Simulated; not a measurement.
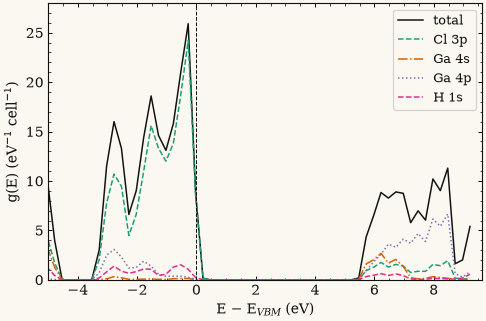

Density of states. Energies are counted from the top of the valence band. The partial curves are projected on Löwdin-orthogonalised atomic shells.

This input was run:

```
crystal:
  lattice:
    - [6.20685468, -0.00236611, -0.00191518]
    - [3.10570356, -5.95816905, -0.00113485]
    - [0.61085617, -0.00052625, -9.87528475]
  atoms:
    - { symbol: Ga, position: [0.326201, 0.744186, 0.420529] }
    - { symbol: Ga, position: [0.926228, 0.73254, 0.078245] }
    - { symbol: Ga, position: [0.670878, 0.264685, 0.578236] }
    - { symbol: Ga, position: [0.074315, 0.258627, 0.91945] }
    - { symbol: Cl, position: [0.964715, 0.782328, 0.41827] }
    - { symbol: Cl, position: [0.261031, 0.771807, 0.082254] }
    - { symbol: Cl, position: [0.033338, 0.232993, 0.579258] }
    - { symbol: Cl, position: [0.747365, 0.220277, 0.922874] }
    - { symbol: Cl, position: [0.445502, 0.636549, 0.643478] }
    - { symbol: Cl, position: [0.912937, 0.637474, 0.856498] }
    - { symbol: Cl, position: [0.567356, 0.361846, 0.357406] }
    - { symbol: Cl, position: [0.081445, 0.360838, 0.140288] }
    - { symbol: H, position: [0.420708, 0.874368, 0.36959] }
    - { symbol: H, position: [0.69886, 0.880614, 0.131063] }
    - { symbol: H, position: [0.581293, 0.114966, 0.632874] }
    - { symbol: H, position: [0.296635, 0.120375, 0.865916] }
kpoints:
  mp_grid: { grid: [4, 3, 2], shift: [0.5, 0.5, 0.5] }
magnetization:
  spin_polarized: false
scf:
  occupations: { method: fermi_dirac }
  lower_state_search: "off"
  max_iter: 200
hamiltonian:
  pseudopotentials: { kind: paw }
  xc: r2scan
basis:
  ecutwfc: 500
  fft_grid_basis: typed
output:
  forces: true
  stress: true
  eigenvalues: true
  populations: true
  elf: true
  write_potential: true
  volumetric_format: npy
  dos:
    e_range: [-12, 8]
    de: 0.05
    projected: { site_lists: { Cl: [Cl], Ga: [Ga], H: [H] } }
    method: { smearing: { sigma: 0.1, scheme: gaussian } }
checkpoint:
  read: saved_state
```

> Is there a gap at the Fermi level, and how wide?

There is a gap; over the k points computed it is 5.69 eV.

> How wide is the upper valence band?

The upper group of valence states starts about 3.3 eV under the valence-band top, with a gap beneath it; it holds about 48 electrons a cell.

> Where is the tallest peak in the window, and which states make it?

The tallest peak in the window is at −0.3 eV; by projected weight it is Cl 3p almost alone.

> Which states form the band edges?

By projected weight, the top eV of the valence band is Cl 3p almost alone; the bottom eV of the conduction band is Ga 4p (35 %), Ga 4s (30 %) and Cl 3p (20 %).

The structure was built from a prototype or by substitution, so it need not be a known phase. The atoms aren't at rest in this cell (largest force 4.5 eV/Å), so the relaxed material can differ.

Cost: the run behind this (16 atoms in its input) took 1.7 min on one thread (processor not recorded). The program was a development build.
